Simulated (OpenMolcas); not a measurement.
Run report: MgH, single-point calculation

System: MgH, multiplicity 2.
Method: CASSCF/STO-3G (OpenMolcas 26.06).

A bond length was changed on purpose from its optimised value.

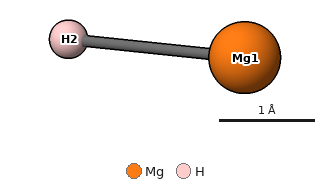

Figure 1. The input geometry (ball-and-stick view, seen at a tilt; atoms are numbered from 1 in the order of the input). Sticks mark near contacts. Bond lengths as drawn: H–Mg 2.18 Å.

**Input**
```
>>> EXPORT MOLCAS_PRINT=2
&GATEWAY
BasLib=$CurrDir
Coord=input.xyz
Basis=STO-3G
Group=NoSym
&SEWARD
&RASSCF
FileOrb=$CurrDir/step1.RasOrb
Alter=1
1 5 10
Spin=2
Nactel=5 0 0
Inactive=4
Ras2=5
OrbListing=Nothing
```

**File input.xyz**
```
2

Mg    -1.114047     0.365759    -0.578602
H      0.742670    -0.243830     0.385720
```

Machine: 1 thread of Arm Neoverse V1, 24 GiB of memory available, shared host.

Launched with:
```bash
export MOLCAS_MEM=1860
pymolcas step2.inp > step2.log
```

**Output**
```
--- Start Module: gateway ---

                                              &GATEWAY

                       available to each process: 1.9 GB of memory, 1 thread

 Basis Set     1 Label: MG.STO-3G
 Basis set is read from library:.
 basistype.tbl is not found

 Basis Set     2 Label: H.STO-3G
 Basis set is read from library:.
 basistype.tbl is not found

++    Symmetry information:
      ---------------------

                    Character Table for C1

                             E
                    a        1  x, y, xy, Rz, z, xz, Ry, yz, Rx, I
--

++    Basis set information:
      ----------------------

      Basis set label: MG.STO-3G.........

      Electronic valence basis set:
      ------------------
      Associated Effective Charge  12.000000 au
      Associated Actual Charge     12.000000 au
      Nuclear Model: Point charge

      Shell  nPrim  nBasis  Cartesian Spherical Contaminant
         s       9       3        X
         p       6       2        X

      Basis set label: H.STO-3G.........

      Electronic valence basis set:
      ------------------
      Associated Effective Charge   1.000000 au
      Associated Actual Charge      1.000000 au
      Nuclear Model: Point charge

      Shell  nPrim  nBasis  Cartesian Spherical Contaminant
         s       3       1        X
--

++    Molecular structure info:
      -------------------------

                    ************************************************
                    **** Cartesian Coordinates / bohr, angstrom ****
                    ************************************************

     Center  Label                x              y              z                     x              y              z
        1      MG1             -2.105244       0.691184      -1.093399             -1.114047       0.365759      -0.578602
        2      H2               1.403443      -0.460772       0.728905              0.742670      -0.243830       0.385720
--

            Nuclear Potential Energy              2.91397110 au

--- Stop Module: gateway /rc=_RC_ALL_IS_WELL_ ---

--- Start Module: seward ---

                                              &SEWARD

                       available to each process: 1.9 GB of memory, 1 thread

               SEWARD will generate:
                  Multipole Moment integrals up to order  2
                  Kinetic Energy integrals
                  Nuclear Attraction integrals (point charge)
                  One-Electron Hamiltonian integrals
                  Velocity integrals
                  Orbital angular momentum around ( -1.9638   0.6447  -1.0199 )
                  Velocity quadrupole around ( -1.9638   0.6447  -1.0199 )
                  Two-Electron Repulsion integrals

                   Integrals are discarded if absolute value <: 1.00E-14
                   Integral cutoff threshold is set to       <: 1.00E-16

            Nuclear Potential Energy              2.91397110 au

      Basis set specifications :
      Symmetry species         a
      Basis functions           10

--- Stop Module: seward /rc=_RC_ALL_IS_WELL_ ---

--- Start Module: rasscf ---

                                              &RASSCF

                       available to each process: 1.9 GB of memory, 1 thread

      Header of the ONEINT file:
      --------------------------

      OrdInt status: non-squared

      Cartesian coordinates in angstrom:
      -----------------------------------------------------
      No.  Label        X            Y            Z
      -----------------------------------------------------
       1   MG1       -1.11404700   0.36575900  -0.57860200
       2   H2         0.74267000  -0.24383000   0.38572000
      -----------------------------------------------------
      Nuclear repulsion energy =    2.91397110

++    Wave function specifications:
      -----------------------------

      Number of closed shell electrons           8
      Number of electrons in active shells       5
      Max number of holes in RAS1 space          0
      Max nr of electrons in RAS3 space          0
      Number of inactive orbitals                4
      Number of active orbitals                  5
      Number of secondary orbitals               1
      Spin quantum number                      0.5
      State symmetry                             1
--

++    Orbital specifications:
      -----------------------

      Symmetry species                           1
                                                 a
      Frozen orbitals                            0
      Inactive orbitals                          4
      Active orbitals                            5
      RAS1 orbitals                              0
      RAS2 orbitals                              5
      RAS3 orbitals                              0
      Secondary orbitals                         1
      Deleted orbitals                           0
      Number of basis functions                 10
--

++    CI expansion specifications:
      ----------------------------

      Number of CSFs                            75
      Number of determinants                   100
      Number of root(s) required                 1
      Root chosen for geometry opt.              1
      CI root used                               1

      highest root included in the CI            1
      max. size of the explicit Hamiltonian     75
--

++    Optimization specifications:
      ----------------------------

      RASSCF algorithm: Conventional
      Maximum number of macro iterations       200
      Maximum number of SX iterations          100
      Threshold for RASSCF energy            1.000E-08
      Threshold for max MO rotation          1.000E-01
      Threshold for max BLB element          1.000E-04
      Level shift parameter                  5.000E-01
      Make Quasi-Newton update
--

      The MO-coefficients are taken from the file:
      step1.RasOrb
      Title: RASSCF canonical orbitals for CASPT2

      Total molecular charge    0.00

      Molecular orbitals exchanged:
        In symmetry  1 :   5  10

      ************************************************************************************************************************
      *                                            Wave function control section                                             *
      ************************************************************************************************************************

                                         RASSCF iterations: Energy and convergence statistics
                                         ----------------------------------------------------

          iter iter root      energy       change     param      element    value   shift minimum  type update hh:mm:ss
 Nr of preliminary CI iterations:   1
 ###############################################################################
 ###    WARNING: Large orbital rotation.                                     ###
 ###############################################################################
      Molecular orbital   5 of symmetry 1 MO space 2  weight is    0.343201
 ###############################################################################
 ###    WARNING: Large orbital rotation.                                     ###
 ###############################################################################
      Molecular orbital  10 of symmetry 1 MO space 3  weight is    0.222423
        1   1   19    1  -193.10646515    0.00E+00   8.10E-01*   4   9 1  5.59E-01*  2.76   0.00    SX    NO    0:00:00
        2   1   10    1  -196.48059115   -3.37E+00* -2.83E-01*   5  10 1  1.72E+00*  0.56   0.00    SX    NO    0:00:00
        3   1   12    1  -197.42386235   -9.43E-01* -1.17E-01*   5  10 1  3.54E-01*  0.00   0.00    SX    NO    0:00:00
        4   1   11    1  -197.50909858   -8.52E-02* -2.91E-02    5  10 1  8.69E-02*  0.00   0.00    SX    NO    0:00:00
        5   1   11    1  -197.51455718   -5.46E-03* -1.05E-02    5  10 1  2.23E-02*  0.00   1.33    QN   YES    0:00:00
        6   1    9    1  -197.51494120   -3.84E-04* -2.66E-03    7  10 1 -1.36E-03*  0.00   1.06    QN   YES    0:00:00
        7   1    9    1  -197.51494742   -6.22E-06* -1.36E-03    5  10 1 -5.25E-04*  0.00   1.51    LS   YES    0:00:00
        8   1    9    1  -197.51494824   -8.18E-07*  2.89E-04    5  10 1 -7.12E-04*  0.00   1.02    QN   YES    0:00:00
        9   1    9    1  -197.51494861   -3.74E-07* -8.25E-05    5  10 1 -1.16E-04*  0.00   1.18    QN   YES    0:00:00
       10   1    8    1  -197.51494862   -9.62E-09   2.59E-04    4   7 1  4.70E-06   0.00   1.01    QN   YES    0:00:00
      Convergence after 10 iterations
       11   1    8    1  -197.51494862   -4.07E-10   2.59E-04    2  10 1  1.06E-05   0.00   1.01    QN   YES    0:00:00

      ************************************************************************************************************************
                                                      Wave function printout:
                       occupation of active orbitals, and spin coupling of open shells (u,d: Spin up or down)
      ************************************************************************************************************************

      Note: transformation to natural orbitals
      has been made, which may change the order of the CSFs.

      printout of CI-coefficients larger than  0.05 for root  1
      energy=    -197.514949
      conf/sym  11111     Coeff  Weight
             1  22u00  -0.98725 0.97467
            22  2u020  -0.06612 0.00437
            25  2u002  -0.06612 0.00437
            30  20u20  -0.09064 0.00822
            33  20u02  -0.09064 0.00822

      Natural orbitals and occupation numbers for root  1
      sym 1:   1.999989   1.958244   0.991403   0.025182   0.025182

      ************************************************************************************************************************
      *                                                    Final results                                                     *
      ************************************************************************************************************************

++    Final optimization conditions:
      ------------------------------

      Average CI energy                            -197.51494862
      RASSCF energy for state  1                   -197.51494862
      Super-CI energy                                -0.00000000
      RASSCF energy change                           -0.00000000
      Max change in MO coefficients               2.644E-04
      Max non-diagonal density matrix element     2.586E-04
      Maximum BLB matrix element                  1.062E-05
      (orbital pair   2,  10 in symmetry   1)
      Norm of electronic gradient            1.463E-05
--

      Final state energy(ies):
      ------------------------

::    RASSCF root number  1 Total energy:   -197.51494862
      Von Neumann Entropy (Root   1) =  0.69062

      Mulliken population analysis for root number:  1
      -----------------------------------------------

++    Molecular charges:
      ------------------

      Mulliken charges per centre
      ---------------------------

                MG1     H2
      Total   11.7885  1.2115

      N-E      0.2115 -0.2115

      Total electronic charge=   13.000000

      Total            charge=   -0.000000
--

      Expectation values of various properties for root number:  1
      -----------------------------------------------------------

++    Molecular properties:
      ---------------------

      Charge (e):
                      =   -0.0000
      Dipole Moment (debye):
      Origin of the operator (angstrom)=   -1.0392    0.3412   -0.5397
                   X= -1.8312E+00               Y=  6.0122E-01               Z= -9.5108E-01           Total=  2.1493E+00
      Quadrupole Moment (debye*angstrom):
      Origin of the operator (angstrom)=   -1.0392    0.3412   -0.5397
                  XX= -1.0654E+01              XY=  1.0207E+00              XZ= -1.6146E+00              YY= -7.8805E+00
                  YZ=  5.3011E-01              ZZ= -8.3840E+00
      In traceless form (debye*angstrom)
                  XX= -2.5220E+00              XY=  1.5310E+00              XZ= -2.4220E+00              YY=  1.6386E+00
                  YZ=  7.9517E-01              ZZ=  8.8339E-01
--

      Mulliken spin population analysis for root number:  1
      ---------------------------------------------------

++    Molecular charges:
      ------------------

      Mulliken spin population per centre
      ---------------------------

                MG1     H2
      Total    0.2968  0.7032

      Total electronic spin=    1.000000
--

      Average orbitals are written to the RASORB file
      Natural orbitals for root   1 are written to the RASORB.1 file
      Spin density orbitals for root   1 are written to the SPDORB.1 file

--- Stop Module: rasscf /rc=_RC_ALL_IS_WELL_ ---

.##################.
.# Happy landing! #.
.##################.

    Timing: Wall=1.53 User=1.19 System=0.32
```

**Summary**

```json
{"quantity": "outcome", "value": "converged"}
{"quantity": "total energy", "value": "−197.514949 hartree"}
{"quantity": "CASSCF energy", "value": "−197.514949 hartree"}
{"quantity": "basis functions", "value": "10"}
{"quantity": "wall time", "value": "1.8 s"}
{"quantity": "peak memory", "value": "0.37 GiB"}
```

**Notes**

The record of the run, not the program, notes: an active orbital turned away from the chosen space; an active orbital is nearly full or empty.
